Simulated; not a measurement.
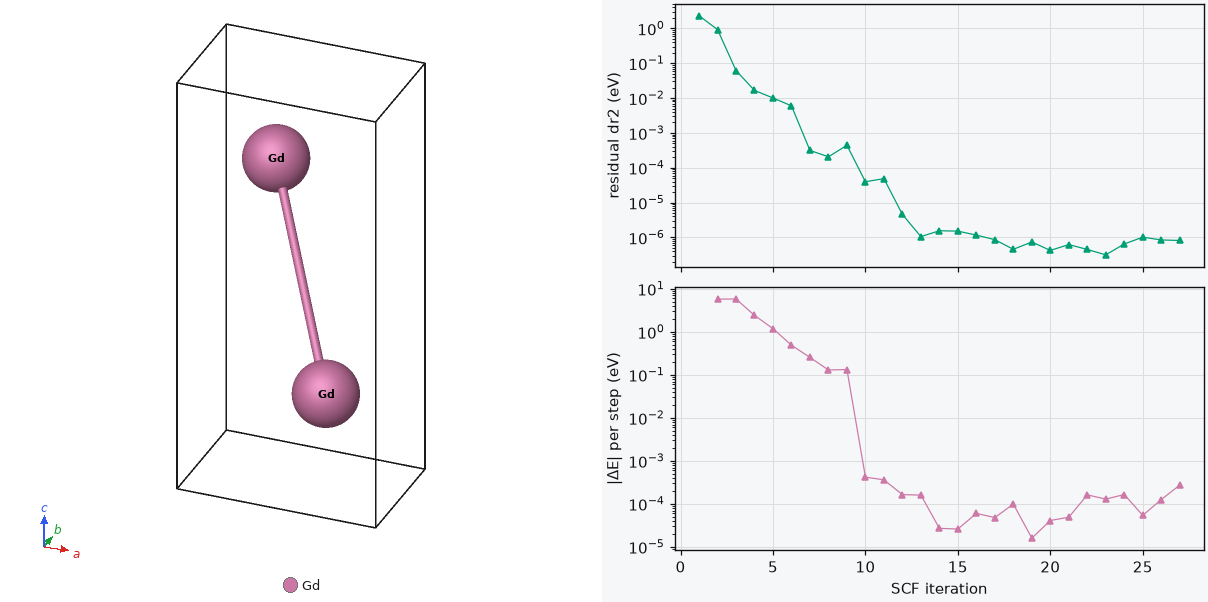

Beside the plot: the structure in its conventional cell.

The plot shows the SCF iterations of a calculation: density residual dr2, step-to-step change of the Harris–Foulkes energy.

System: Gd (P6_3/mmc, 2 atoms in the cell).
Method: DFT PBE+U, scalar-relativistic, plane waves, PAW; cutoff 420 eV, 10×10×6 k-mesh, Gaussian smearing of 0.05 eV, non-collinear spins, U = 6 eV on Gd f.

Did the calculation converge?

Answer. It did not finish: the time limit cut it off after 27 iterations. The residual stalls around 8 × 10⁻⁷ from about step 13 on. The program keeps the magnetisation out of the quasi-Newton mixer until iteration 7 and then restarts the mixer with it.

What is the residual at the start and at the end?

Answer. It starts near 2 and ends near 8 × 10⁻⁷ eV.

The PBE+U single point behind this (2 atoms in its input) was stopped at its time limit after 2.4 min of wall time on 8 threads of Intel Xeon 6975P-C (Granite Rapids), with a peak memory of 4.8 GiB. The host was shared, and the program was a development build.
